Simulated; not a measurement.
**Run report: C4H4Si (charge −1), geometry relaxation (part 1 of 2)**

C4H4Si, charge −1, multiplicity 2, computed with B3LYP/def2-SVP, UKS.

The geometry comes from this level: PBE0-D4/def2-TZVP.

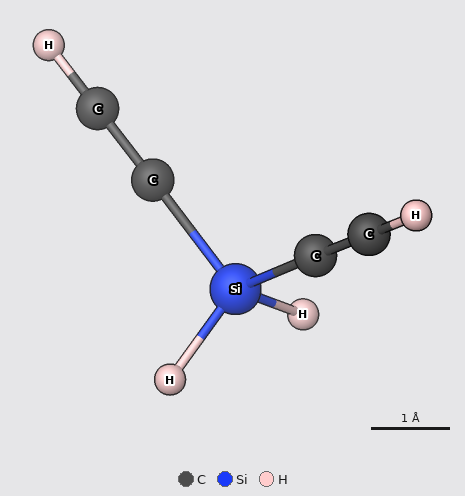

*The structure as given in the input (ball-and-stick view, seen at a tilt).*

Bond lengths as drawn: C–C 1.21 Å, C–H 1.07 Å, C–Si 1.82 Å and H–Si 1.48 Å.

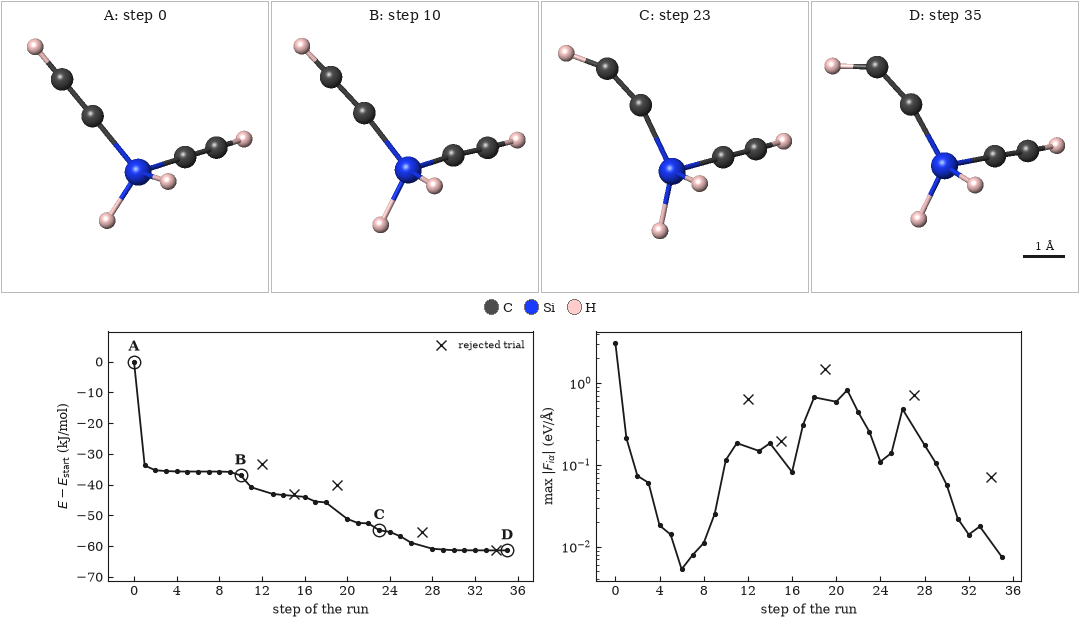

*Frames of the relaxation (ball-and-stick view, seen at a tilt) above the curves, on which the letters mark them (the first geometry is step 0 here and step 1 in the log).*

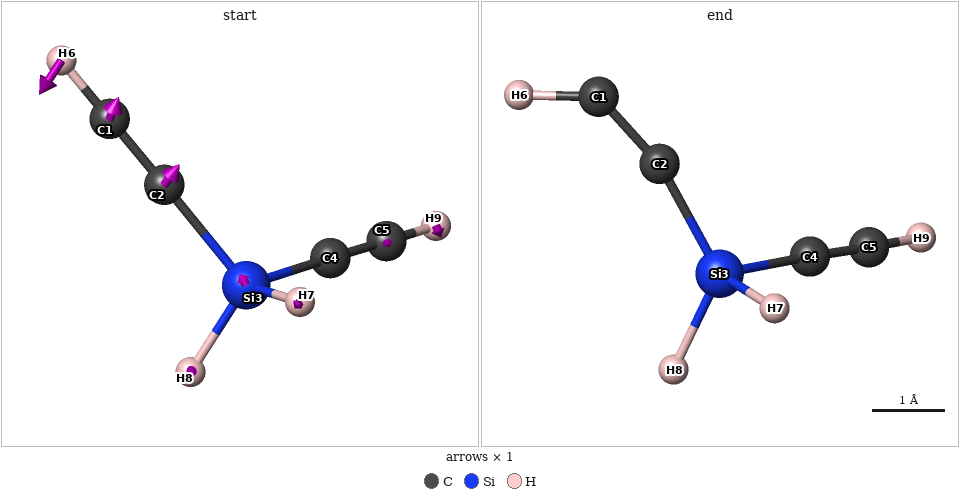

*Before (left) and after (right) the relaxation, at one scale (ball-and-stick view, seen at a tilt). The pink arrows give the displacements, at true length.*

After 35 geometry steps the energy has fallen by 61.4 kJ/mol. The largest force component goes from 3.1 to 0.0075 eV/Å. The line search rejected the trial steps at points 12, 15, 19, 27, 34 (counted from 0) and went back. The atom that moves furthest after the best rigid fit is H6 (0.58 Å). Largest moves by element: H 0.58 Å, C 0.38 Å, Si 0.18 Å. Among the contacts that change: C1–C2 1.205 → 1.282 Å, Si3–H8 1.481 → 1.554 Å, Si3–C4 1.821 → 1.879 Å, C1–H6 1.066 → 1.114 Å. Among the angles that change: C2–C1–H6 179.8° → 131.6°, C2–Si3–H8 109.3° → 127.1°, C1–C2–Si3 179.3° → 166.6°. (Atoms are counted from 1 in the order of the input.)

The input that produced these results follows, with the program's output.

## Input file
```yaml
crystal:
  periodic: [false, false, false]
  atoms:
    - symbol: C
      position_ang: [1.986100, -0.068000, 1.693000]
    - symbol: C
      position_ang: [1.245000, -0.318200, 0.775800]
    - symbol: Si
      position_ang: [0.139500, -0.713800, -0.616400]
    - symbol: C
      position_ang: [-1.252900, 0.459600, -0.648400]
    - symbol: C
      position_ang: [-2.180600, 1.228700, -0.681700]
    - symbol: H
      position_ang: [2.639600, 0.155600, 2.505100]
    - symbol: H
      position_ang: [0.896100, -0.611400, -1.885800]
    - symbol: H
      position_ang: [-0.384600, -2.089300, -0.450100]
    - symbol: H
      position_ang: [-2.999800, 1.910300, -0.708600]
basis:
  gaussian: {orbitals: def2-SVP}
total_charge: -1
magnetization: {spin_polarized: true, initial_magnetization: 1}
hamiltonian: {xc: {name: B3LYP}}
relax: {}
```

Launched with:
```bash
dft run in.yaml --threads 1 --pin off --max-ram 3480MiB --events-out events.jsonl --progress --plain --runs-dir runs
```

## The program's output
```
The last accepted step is kept in runs//last_step.txt (removed where the run ends without a failure and the disk answers)
Functional definition: B3LYP
  name "B3LYP"
  parameter a0 = 0.2
  parameter ax = 0.72
  parameter ac = 0.81
  exchange = (1 - a0 - ax)*slater_x + ax*b88_x + a0*exact_x
  correlation = (1 - ac)*vwn_rpa_c + ac*lyp_c
1049 factors; integrals over basis functions are off by at most 3.3e-4 eV
mean field evaluation 1: about -12074.6470 eV, gradient 3.2e1 eV
mean field evaluation 2: about -12068.6446 eV, gradient 4.5e1 eV
mean field evaluation 4: about -12080.3657 eV, gradient 5.0e0 eV
mean field evaluation 8: about -12080.5093 eV, gradient 6.7e-2 eV
mean field evaluation 16: about -12080.5095 eV, gradient 2.7e-4 eV
mean field evaluation 32: about -12080.5291 eV, gradient 1.7e-3 eV
mean field evaluation 64: about -12080.5095 eV, gradient 5.6e-2 eV
mean field -12080.52907405 eV, -443.9512549946 hartree, gradient 2.0e-8 eV, S^2 0.753411; 6 other end points of the search recorded, 0 dependent functions left out
the calculation of the forces begins
reference -12080.52934711 eV, -443.9512650293 hartree; 22, 21 occupied and 72, 73 virtual orbitals, 1049 factors
relax step   1: F+E_penalty+E_count = -12080.52907405 eV  Δ(F+E_penalty+E_count) = +0.000e0 eV  max|allowed force component| = 3.104e0 eV/Å  Δτ_max = 0.0000 Å  (293 SCF iters, accepted)
these checks for a lower state are left out or cut short: starts, cluster_reference, orbital_swaps, neighbouring_geometries, increment
1049 factors; integrals over basis functions are off by at most 4.3e-4 eV
mean field -12080.87892294 eV, -443.9641117041 hartree, gradient 1.9e-5 eV, S^2 0.755176; 0 other end points of the search recorded, 0 dependent functions left out
[... from here on the field's lines of each further geometry are left out, up to the last ...]
relax step   2: F+E_penalty+E_count = -12080.87892294 eV  Δ(F+E_penalty+E_count) = -3.498e-1 eV  max|allowed force component| = 2.122e-1 eV/Å  Δτ_max = 0.1991 Å  (43 SCF iters, accepted)
relax step   3: F+E_penalty+E_count = -12080.89516461 eV  Δ(F+E_penalty+E_count) = -1.624e-2 eV  max|allowed force component| = 7.360e-2 eV/Å  Δτ_max = 0.0621 Å  (39 SCF iters, accepted)
relax step   4: F+E_penalty+E_count = -12080.89763191 eV  Δ(F+E_penalty+E_count) = -2.467e-3 eV  max|allowed force component| = 6.057e-2 eV/Å  Δτ_max = 0.0147 Å  (40 SCF iters, accepted)
relax step   5: F+E_penalty+E_count = -12080.89915968 eV  Δ(F+E_penalty+E_count) = -1.528e-3 eV  max|allowed force component| = 1.825e-2 eV/Å  Δτ_max = 0.0162 Å  (39 SCF iters, accepted)
relax step   6: F+E_penalty+E_count = -12080.89934370 eV  Δ(F+E_penalty+E_count) = -1.840e-4 eV  max|allowed force component| = 1.414e-2 eV/Å  Δτ_max = 0.0208 Å  (40 SCF iters, accepted)
relax step   7: F+E_penalty+E_count = -12080.89939353 eV  Δ(F+E_penalty+E_count) = -4.983e-5 eV  max|allowed force component| = 5.315e-3 eV/Å  Δτ_max = 0.0021 Å  (34 SCF iters, accepted)
relax step   8: F+E_penalty+E_count = -12080.89942973 eV  Δ(F+E_penalty+E_count) = -3.620e-5 eV  max|allowed force component| = 7.945e-3 eV/Å  Δτ_max = 0.0015 Å  (34 SCF iters, accepted)
relax step   9: F+E_penalty+E_count = -12080.89950350 eV  Δ(F+E_penalty+E_count) = -7.377e-5 eV  max|allowed force component| = 1.112e-2 eV/Å  Δτ_max = 0.0022 Å  (33 SCF iters, accepted)
relax step  10: F+E_penalty+E_count = -12080.90045494 eV  Δ(F+E_penalty+E_count) = -9.514e-4 eV  max|allowed force component| = 2.540e-2 eV/Å  Δτ_max = 0.0129 Å  (40 SCF iters, accepted)
relax step  11: F+E_penalty+E_count = -12080.91242740 eV  Δ(F+E_penalty+E_count) = -1.197e-2 eV  max|allowed force component| = 1.148e-1 eV/Å  Δτ_max = 0.0492 Å  (41 SCF iters, accepted)
relax step  12: F+E_penalty+E_count = -12080.95237142 eV  Δ(F+E_penalty+E_count) = -3.994e-2 eV  max|allowed force component| = 1.848e-1 eV/Å  Δτ_max = 0.1022 Å  (41 SCF iters, accepted)
relax step  13: F+E_penalty+E_count = -12080.87333815 eV  Δ(F+E_penalty+E_count) = +7.903e-2 eV  max|allowed force component| = 6.456e-1 eV/Å  Δτ_max = 0.1910 Å  (41 SCF iters, rejected (line search))
relax step  14: F+E_penalty+E_count = -12080.97467608 eV  Δ(F+E_penalty+E_count) = -2.230e-2 eV  max|allowed force component| = 1.485e-1 eV/Å  Δτ_max = 0.0953 Å  (39 SCF iters, accepted)
relax step  15: F+E_penalty+E_count = -12080.97842378 eV  Δ(F+E_penalty+E_count) = -3.748e-3 eV  max|allowed force component| = 1.841e-1 eV/Å  Δτ_max = 0.0758 Å  (40 SCF iters, accepted)
relax step  16: F+E_penalty+E_count = -12080.97646612 eV  Δ(F+E_penalty+E_count) = +1.958e-3 eV  max|allowed force component| = 1.962e-1 eV/Å  Δτ_max = 0.0637 Å  (40 SCF iters, rejected (line search))
relax step  17: F+E_penalty+E_count = -12080.98467063 eV  Δ(F+E_penalty+E_count) = -6.247e-3 eV  max|allowed force component| = 8.197e-2 eV/Å  Δτ_max = 0.0310 Å  (41 SCF iters, accepted)
relax step  18: F+E_penalty+E_count = -12081.00035755 eV  Δ(F+E_penalty+E_count) = -1.569e-2 eV  max|allowed force component| = 3.113e-1 eV/Å  Δτ_max = 0.0750 Å  (40 SCF iters, accepted)
relax step  19: F+E_penalty+E_count = -12081.00353744 eV  Δ(F+E_penalty+E_count) = -3.180e-3 eV  max|allowed force component| = 6.698e-1 eV/Å  Δτ_max = 0.0833 Å  (40 SCF iters, accepted)
relax step  20: F+E_penalty+E_count = -12080.94409122 eV  Δ(F+E_penalty+E_count) = +5.945e-2 eV  max|allowed force component| = 1.506e0 eV/Å  Δτ_max = 0.1628 Å  (39 SCF iters, rejected (line search))
relax step  21: F+E_penalty+E_count = -12081.05882183 eV  Δ(F+E_penalty+E_count) = -5.528e-2 eV  max|allowed force component| = 5.921e-1 eV/Å  Δτ_max = 0.0814 Å  (39 SCF iters, accepted)
relax step  22: F+E_penalty+E_count = -12081.07275832 eV  Δ(F+E_penalty+E_count) = -1.394e-2 eV  max|allowed force component| = 8.215e-1 eV/Å  Δτ_max = 0.0719 Å  (40 SCF iters, accepted)
relax step  23: F+E_penalty+E_count = -12081.07400644 eV  Δ(F+E_penalty+E_count) = -1.248e-3 eV  max|allowed force component| = 4.391e-1 eV/Å  Δτ_max = 0.0890 Å  (38 SCF iters, accepted)
relax step  24: F+E_penalty+E_count = -12081.09725351 eV  Δ(F+E_penalty+E_count) = -2.325e-2 eV  max|allowed force component| = 2.543e-1 eV/Å  Δτ_max = 0.0487 Å  (39 SCF iters, accepted)
relax step  25: F+E_penalty+E_count = -12081.10263303 eV  Δ(F+E_penalty+E_count) = -5.380e-3 eV  max|allowed force component| = 1.098e-1 eV/Å  Δτ_max = 0.0558 Å  (40 SCF iters, accepted)
relax step  26: F+E_penalty+E_count = -12081.11782039 eV  Δ(F+E_penalty+E_count) = -1.519e-2 eV  max|allowed force component| = 1.400e-1 eV/Å  Δτ_max = 0.0914 Å  (40 SCF iters, accepted)
relax step  27: F+E_penalty+E_count = -12081.13916385 eV  Δ(F+E_penalty+E_count) = -2.134e-2 eV  max|allowed force component| = 4.807e-1 eV/Å  Δτ_max = 0.1966 Å  (39 SCF iters, accepted)
relax step  28: F+E_penalty+E_count = -12081.10205718 eV  Δ(F+E_penalty+E_count) = +3.711e-2 eV  max|allowed force component| = 7.213e-1 eV/Å  Δτ_max = 0.1999 Å  (39 SCF iters, rejected (line search))
relax step  29: F+E_penalty+E_count = -12081.15959314 eV  Δ(F+E_penalty+E_count) = -2.043e-2 eV  max|allowed force component| = 1.750e-1 eV/Å  Δτ_max = 0.0741 Å  (39 SCF iters, accepted)
relax step  30: F+E_penalty+E_count = -12081.16227943 eV  Δ(F+E_penalty+E_count) = -2.686e-3 eV  max|allowed force component| = 1.063e-1 eV/Å  Δτ_max = 0.0625 Å  (39 SCF iters, accepted)
relax step  31: F+E_penalty+E_count = -12081.16452111 eV  Δ(F+E_penalty+E_count) = -2.242e-3 eV  max|allowed force component| = 5.714e-2 eV/Å  Δτ_max = 0.0219 Å  (40 SCF iters, accepted)
relax step  32: F+E_penalty+E_count = -12081.16481599 eV  Δ(F+E_penalty+E_count) = -2.949e-4 eV  max|allowed force component| = 2.213e-2 eV/Å  Δτ_max = 0.0079 Å  (33 SCF iters, accepted)
relax step  33: F+E_penalty+E_count = -12081.16492764 eV  Δ(F+E_penalty+E_count) = -1.116e-4 eV  max|allowed force component| = 1.412e-2 eV/Å  Δτ_max = 0.0050 Å  (34 SCF iters, accepted)
relax step  34: F+E_penalty+E_count = -12081.16506326 eV  Δ(F+E_penalty+E_count) = -1.356e-4 eV  max|allowed force component| = 1.771e-2 eV/Å  Δτ_max = 0.0064 Å  (34 SCF iters, accepted)
relax step  35: F+E_penalty+E_count = -12081.16487835 eV  Δ(F+E_penalty+E_count) = +1.849e-4 eV  max|allowed force component| = 7.175e-2 eV/Å  Δτ_max = 0.0134 Å  (41 SCF iters, rejected (line search))
the calculation of the forces begins
reference -12081.16542329 eV, -443.9746403979 hartree; 22, 21 occupied and 72, 73 virtual orbitals, 1049 factors
relax step  36: F+E_penalty+E_count = -12081.16513994 eV  Δ(F+E_penalty+E_count) = -7.668e-5 eV  max|allowed force component| = 7.509e-3 eV/Å  Δτ_max = 0.0065 Å  (34 SCF iters, accepted)
1049 factors; integrals over basis functions are off by at most 5.2e-4 eV
mean field -12081.16513994 eV, -443.9746299849 hartree, gradient 1.2e-5 eV, S^2 0.754722; 3 other end points of the search recorded, 0 dependent functions left out
the calculation of the forces begins
reference -12081.16542329 eV, -443.9746403979 hartree; 22, 21 occupied and 72, 73 virtual orbitals, 1049 factors
Total energy: -12081.16542329 eV, -443.9746403979 hartree
Atom 0 at     2.206787     0.232909     1.671619 Å, force    -0.003990     0.003462    -0.007509 eV/Å
Atom 1 at     1.392296     0.027470     0.703237 Å, force     0.001040    -0.004579     0.004183 eV/Å
Atom 2 at     0.239358    -0.639487    -0.477775 Å, force     0.005092     0.003214    -0.000571 eV/Å
Atom 3 at    -1.267519     0.473350    -0.621515 Å, force    -0.000682     0.001446     0.001168 eV/Å
Atom 4 at    -2.259618     1.179639    -0.732417 Å, force     0.000493     0.000659     0.001594 eV/Å
Atom 5 at     2.499957    -0.401309     2.538948 Å, force     0.001697    -0.000962     0.002368 eV/Å
Atom 6 at     0.859504    -0.710847    -1.853988 Å, force     0.000253     0.000321     0.001791 eV/Å
Atom 7 at    -0.463552    -2.024757    -0.423168 Å, force    -0.003224    -0.002697    -0.001306 eV/Å
Atom 8 at    -3.118813     1.816532    -0.822041 Å, force    -0.000679    -0.000866    -0.001717 eV/Å
Dipole moment:    -0.803131    -0.017782    -0.373284 e Å
```

## Trajectory as extended XYZ (Å, eV, eV/Å), 36 frames, from step=1 to step=36
```
9
Properties=species:S:1:pos:R:3:forces:R:3 step=1 energy=-12080.52907
C     1.9861   -0.0680    1.6930    2.3562   0.6710   2.7884
C     1.2450   -0.3182    0.7758   -2.5670  -0.5953  -2.9019
Si    0.1395   -0.7138   -0.6164   -0.3016   1.6439   1.4266
C    -1.2529    0.4596   -0.6484    3.1036  -2.3592   0.3353
C    -2.1806    1.2287   -0.6817   -2.8932   2.3001  -0.2067
H     2.6396    0.1556    2.5051    0.1258   0.0572   0.1719
H     0.8961   -0.6114   -1.8858    0.3798  -0.6935  -1.0435
H    -0.3846   -2.0893   -0.4501   -0.0375  -1.1743  -0.5762
H    -2.9998    1.9103   -0.7086   -0.1661   0.1501   0.0061
9
Properties=species:S:1:pos:R:3:forces:R:3 step=2 energy=-12080.87892
C     2.0193   -0.0422    1.7491   -0.0733  -0.1029  -0.1711
C     1.2416   -0.2821    0.8096   -0.1385   0.1064  -0.0163
Si    0.1314   -0.6700   -0.5783    0.0031  -0.0165  -0.0136
C    -1.2630    0.4975   -0.6181    0.1137   0.0257   0.1306
C    -2.2278    1.2795   -0.6714    0.1231  -0.1639  -0.0601
H     2.6859    0.1676    2.5589    0.0487   0.0335   0.0786
H     0.8623   -0.8022   -1.9307    0.1593   0.2122  -0.1628
H    -0.3049   -2.1492   -0.6224   -0.1679  -0.1652   0.2033
H    -3.0564    1.9546   -0.7137   -0.0682   0.0707   0.0115
9
Properties=species:S:1:pos:R:3:forces:R:3 step=3 energy=-12080.89516
C     2.0004   -0.0367    1.7378    0.0210  -0.0736  -0.0572
C     1.2283   -0.2837    0.7960   -0.0718   0.0484  -0.0168
Si    0.1351   -0.6904   -0.5960   -0.0090   0.0504   0.0440
C    -1.2475    0.4868   -0.6151    0.0617   0.0044   0.0625
C    -2.2087    1.2731   -0.6609    0.0055  -0.0687  -0.0664
H     2.6625    0.1809    2.5517   -0.0009   0.0230   0.0237
H     0.8923   -0.7548   -1.9574   -0.0559  -0.0709   0.0600
H    -0.3388   -2.1756   -0.5776    0.0577   0.0610  -0.0687
H    -3.0352    1.9540   -0.6956   -0.0082   0.0260   0.0188
9
Properties=species:S:1:pos:R:3:forces:R:3 step=4 energy=-12080.89763
C     2.0041   -0.0389    1.7387    0.0314  -0.0606  -0.0347
C     1.2279   -0.2802    0.7990   -0.0508   0.0494   0.0029
Si    0.1340   -0.6844   -0.5908    0.0003  -0.0010  -0.0006
C    -1.2484    0.4902   -0.6121    0.0379   0.0193   0.0567
C    -2.2120    1.2730   -0.6639   -0.0113  -0.0473  -0.0592
H     2.6688    0.1755    2.5519   -0.0104   0.0178   0.0100
H     0.8850   -0.7655   -1.9503   -0.0058  -0.0022   0.0102
H    -0.3308   -2.1685   -0.5878    0.0042   0.0106  -0.0029
H    -3.0403    1.9523   -0.7019    0.0045   0.0139   0.0176
9
Properties=species:S:1:pos:R:3:forces:R:3 step=5 energy=-12080.89916
C     2.0141   -0.0492    1.7366    0.0182  -0.0112   0.0037
C     1.2251   -0.2728    0.8034   -0.0051   0.0070  -0.0005
Si    0.1329   -0.6781   -0.5853   -0.0011   0.0063   0.0056
C    -1.2480    0.4959   -0.6050    0.0032   0.0015   0.0079
C    -2.2190    1.2677   -0.6753   -0.0155  -0.0014  -0.0149
H     2.6796    0.1636    2.5497   -0.0040   0.0021  -0.0002
H     0.8832   -0.7594   -1.9434    0.0048   0.0006  -0.0049
H    -0.3316   -2.1609   -0.5828   -0.0039  -0.0057   0.0004
H    -3.0478    1.9466   -0.7151    0.0033   0.0008   0.0029
9
Properties=species:S:1:pos:R:3:forces:R:3 step=6 energy=-12080.89934
C     2.0260   -0.0583    1.7373   -0.0084   0.0038  -0.0055
C     1.2284   -0.2698    0.8083    0.0031   0.0120   0.0106
Si    0.1313   -0.6699   -0.5781    0.0026  -0.0141  -0.0122
C    -1.2527    0.5003   -0.6035   -0.0076   0.0110   0.0095
C    -2.2287    1.2648   -0.6864    0.0086  -0.0028   0.0057
H     2.6948    0.1494    2.5491    0.0012  -0.0050  -0.0022
H     0.8825   -0.7513   -1.9363    0.0035  -0.0005  -0.0005
H    -0.3338   -2.1529   -0.5759   -0.0032  -0.0012  -0.0010
H    -3.0594    1.9412   -0.7315    0.0000  -0.0032  -0.0045
9
Properties=species:S:1:pos:R:3:forces:R:3 step=7 energy=-12080.89939
C     2.0247   -0.0569    1.7370   -0.0037   0.0040  -0.0022
C     1.2273   -0.2682    0.8078    0.0053  -0.0003  -0.0018
Si    0.1315   -0.6710   -0.5791   -0.0002   0.0010   0.0009
C    -1.2519    0.5003   -0.6016   -0.0049  -0.0031  -0.0008
C    -2.2277    1.2650   -0.6848    0.0036  -0.0005   0.0045
H     2.6937    0.1496    2.5489    0.0008  -0.0027   0.0004
H     0.8834   -0.7525   -1.9371    0.0033  -0.0004   0.0030
H    -0.3343   -2.1540   -0.5771   -0.0036   0.0022  -0.0014
H    -3.0583    1.9411   -0.7310   -0.0005  -0.0003  -0.0026
9
Properties=species:S:1:pos:R:3:forces:R:3 step=8 energy=-12080.89943
C     2.0249   -0.0562    1.7367    0.0021   0.0031   0.0001
C     1.2278   -0.2671    0.8072    0.0034  -0.0004  -0.0072
Si    0.1315   -0.6710   -0.5790   -0.0006   0.0035   0.0031
C    -1.2525    0.4997   -0.6005   -0.0021  -0.0079   0.0004
C    -2.2279    1.2647   -0.6841   -0.0021   0.0006   0.0020
H     2.6940    0.1484    2.5489   -0.0007  -0.0015   0.0017
H     0.8846   -0.7526   -1.9363    0.0053  -0.0016   0.0045
H    -0.3356   -2.1535   -0.5776   -0.0055   0.0030  -0.0032
H    -3.0584    1.9409   -0.7322    0.0004   0.0013  -0.0013
9
Properties=species:S:1:pos:R:3:forces:R:3 step=9 energy=-12080.89950
C     2.0257   -0.0557    1.7362    0.0033   0.0036  -0.0009
C     1.2287   -0.2655    0.8064    0.0057   0.0000  -0.0099
Si    0.1315   -0.6706   -0.5787   -0.0009   0.0050   0.0043
C    -1.2535    0.4990   -0.5991   -0.0040  -0.0111   0.0009
C    -2.2287    1.2642   -0.6838   -0.0031  -0.0004   0.0023
H     2.6945    0.1469    2.5491   -0.0017  -0.0016   0.0028
H     0.8864   -0.7529   -1.9350    0.0082  -0.0026   0.0068
H    -0.3375   -2.1526   -0.5783   -0.0086   0.0046  -0.0051
H    -3.0587    1.9408   -0.7338    0.0010   0.0025  -0.0012
```

Timing: the run behind this (9 atoms in its input) took 84 s of wall time on one thread of AMD EPYC 9R45 (Zen 5). The host was shared, and the program was a development build.
